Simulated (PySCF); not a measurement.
Run report: BSiNH7O (charge −1), NMR shielding calculation

- system: BSiNH7O, charge −1
- method: GIAO PBE/6-31G NMR shielding, non-relativistic, gas phase (PySCF 2.14.0)

Some settings of this run were made unusual or wrong on purpose. The geometry comes from this level: GFN2-xTB.

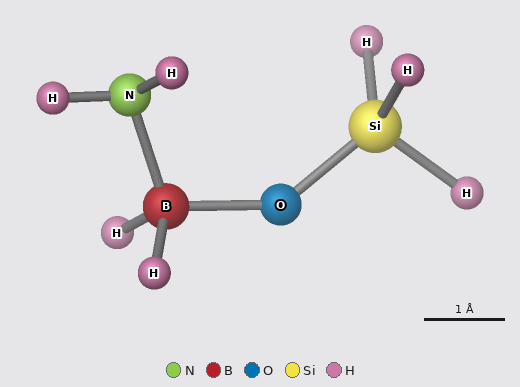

Figure 1. The structure (ball-and-stick view, seen at a tilt). Bond lengths as drawn: B–H 1.22 to 1.24 Å, B–N 1.55 Å, B–O 1.49 Å, H–N 1.02 Å, H–Si 1.48 to 1.49 Å and O–Si 1.56 Å.

**Input**
```
{"job": {"kind": "nmr", "xc": "PBE", "basis": "6-31G", "pop": false, "scf": {"guess": "random", "max_cycle": 81}}, "charge": -1, "multiplicity": 1}
N     -1.512851     0.195267    -0.721855
B     -0.938321    -0.599076     0.473764
O      0.538141    -0.433393     0.522882
Si     1.712485     0.204127    -0.276910
H     -1.274518     1.176168    -0.606163
H     -2.527722     0.149704    -0.701240
H     -1.374792    -0.194766     1.561662
H     -1.192614    -1.782104     0.327320
H      1.946049    -0.289842    -1.655379
H      2.933449    -0.110825     0.507972
H      1.696118     1.687412    -0.418095
```

The first line tells a small driver script what to run in PySCF; the rest is the geometry in Å.

Command:
```bash
OMP_NUM_THREADS=1 python <driver script> task.json out
```

**The program's output**
```
start from random orthonormal orbitals
final grid: 82944 points
cycle   1  E = -429.3486771467  dE = -2.144e+02  |g| = 5.653e+00  |ddm| = 9.983e+01
cycle   2  E = -403.6203777455  dE =  2.573e+01  |g| = 6.804e+00  |ddm| = 6.906e+01
cycle   3  E = -433.1837948788  dE = -2.956e+01  |g| = 3.598e+00  |ddm| = 7.073e+01
cycle   4  E = -428.6586927945  dE =  4.525e+00  |g| = 6.367e+00  |ddm| = 2.354e+01
cycle   5  E = -440.4287697045  dE = -1.177e+01  |g| = 3.474e+00  |ddm| = 9.050e+00
cycle   6  E = -447.7304706262  dE = -7.302e+00  |g| = 1.266e+00  |ddm| = 1.183e+01
cycle   7  E = -447.8689430435  dE = -1.385e-01  |g| = 9.752e-01  |ddm| = 1.413e+00
cycle   8  E = -448.0974850107  dE = -2.285e-01  |g| = 3.198e-01  |ddm| = 1.309e+00
cycle   9  E = -448.1156399314  dE = -1.815e-02  |g| = 2.569e-01  |ddm| = 8.015e-01
cycle  10  E = -448.1281055751  dE = -1.247e-02  |g| = 1.103e-01  |ddm| = 3.315e-01
cycle  11  E = -448.1312914742  dE = -3.186e-03  |g| = 1.847e-02  |ddm| = 1.757e-01
cycle  12  E = -448.1314006938  dE = -1.092e-04  |g| = 5.414e-03  |ddm| = 3.721e-02
cycle  13  E = -448.1314105838  dE = -9.890e-06  |g| = 7.276e-04  |ddm| = 9.831e-03
cycle  14  E = -448.1314108414  dE = -2.576e-07  |g| = 1.074e-04  |ddm| = 2.072e-03
cycle  15  E = -448.1314108463  dE = -4.853e-09  |g| = 1.639e-05  |ddm| = 2.735e-04
cycle  16  E = -448.1314108464  dE = -9.061e-11  |g| = 2.713e-06  |ddm| = 3.729e-05
converged SCF energy = -448.1314108464

GIAO shielding tensors (ppm)
atom      isotropic    diamagn.    paramagn.     s11        s22        s33       span
  0 N      226.744     312.913     -86.169    191.235    235.117    253.880     62.645
  1 B      117.543     184.703     -67.160    110.317    114.036    128.277     17.960
  2 O      300.349     396.836     -96.487    149.521    354.015    397.510    247.989
  3 Si     478.187     880.396    -402.209    420.178    426.941    587.443    167.265
  4 H       34.592      31.719       2.874     28.136     35.133     40.508     12.372
  5 H       34.430      31.870       2.561     28.562     31.294     43.434     14.872
  6 H       28.488      30.141      -1.653     24.996     29.009     31.459      6.463
  7 H       28.943      30.234      -1.291     25.902     28.630     32.297      6.395
  8 H       27.229      29.141      -1.912     23.463     24.448     33.778     10.315
  9 H       27.829      29.989      -2.161     23.617     25.619     34.251     10.634
 10 H       27.471      29.494      -2.024     23.552     25.160     33.700     10.148
```

**What the run reported**

```csv
quantity,value
outcome,converged
total energy,−448.131411 hartree
HOMO,1.22 eV
LUMO,4.83 eV
"isotropic shielding, N",226.7 ppm
"isotropic shielding, B",117.5 ppm
"isotropic shielding, O",300.3 ppm
"isotropic shielding, Si",478.2 ppm
"isotropic shielding, H",27.2 to 34.6 ppm
hardware,"1 CPU thread, shared host"
wall time,5.8 s
peak memory,0.39 GiB
```

**What went wrong**

Some settings of this run were drawn to be unusual or wrong. It converged; results that depend on the unusual settings are not reference values. The highest filled orbital lies above zero: either the extra electron isn't bound at this level, or the self-interaction error of the functional lifts the level.

Hardware: one thread of Arm Neoverse V1. The machine was shared with other jobs.
